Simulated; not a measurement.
# A thicker film of BN (110) from five thinner ones

In a field along its normal an insulating film takes a dipole p. Written as a length, p/(ε₀AE), it should grow by 1 − 1/ε for each ångström added.

Set-up. Plane waves with PAW datasets (the program's set soft_2), PBEsol; zincblende films relaxed at a bulk in-plane lattice constant near the measured one, then held in weak fields of both signs with a dipole correction (A is the cell's area, E the outer field).

```tsv
run	distance between the outer atoms (Å)	p/(ε₀AE) (Å)
5 units	5.093	5.810
6 units	6.356	6.852
8 units	8.907	8.825
9 units	10.181	9.816
12 units	14.003	12.813
16 units	19.100	?
```

**Question.** What value belongs in the row marked “?”, and how far can the other rows tell?

A least-squares line through the 5 rows shown has slope 0.7836 and intercept 1.8429; no row lies more than 0.029 Å off it. That slope means ε = 1/(1 − 0.7836) = 4.62. At 19.100 it gives 0.7836 × 19.100 + 1.8429 = 16.810 Å, beyond the rows fitted. Rounding and scatter of the rows alone allow about ±0.065 Å there.

The run itself gives 16.807 Å: a miss of −0.003 Å, or 0.0 % of the value. The length is met to within 1 %, though ε is more sensitive than the length: the two thickest films give ε = 4.62.

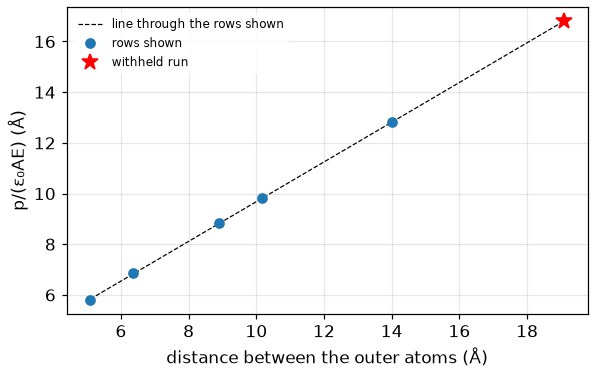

The fit and the withheld run.

Caveats: This is the electronic response alone. A unit is one step of the cut along the normal (a plane, a pair of planes or a cell), and the layers relax along it, away from their bulk spacing where the functional's lattice constant differs from the one held.

Measured cost of this study's runs, whether or not they are used above (PBEsol, BN, k-mesh 10×8×1, cutoff 420 eV), all on 4 threads of Arm Neoverse V1, shared host:

| run | atoms | runs | wall time |
| --- | --- | --- | --- |
| relaxation of atoms | 10 | 3 | 21 to 36 s each |
| SCF | 10 | 3 | 7.9 to 9.3 s each |
| relaxation of atoms | 12 | 1 | 41 s |
| SCF | 12 | 3 | 9.9 to 12 s each |
| relaxation of atoms | 16 | 3 | 38 to 67 s each |
| SCF | 16 | 3 | 16 to 19 s each |
| relaxation of atoms | 18 | 1 | 85 s |
| SCF | 18 | 3 | 21 to 25 s each |
| relaxation of atoms | 24 | 3 | 83 s to 2.3 min each |
| SCF | 24 | 3 | 35 to 41 s each |
| relaxation of atoms | 32 | 1 | 4.1 min |
| SCF and DOS | 32 | 1 | 68 s |
| SCF | 32 | 2 | 76 s each |

[Logs are printed without paths, hosts, clocks, repeated set-up lines and the standing remarks that a program may print on its own settings, such as how far it seeks lower states.]
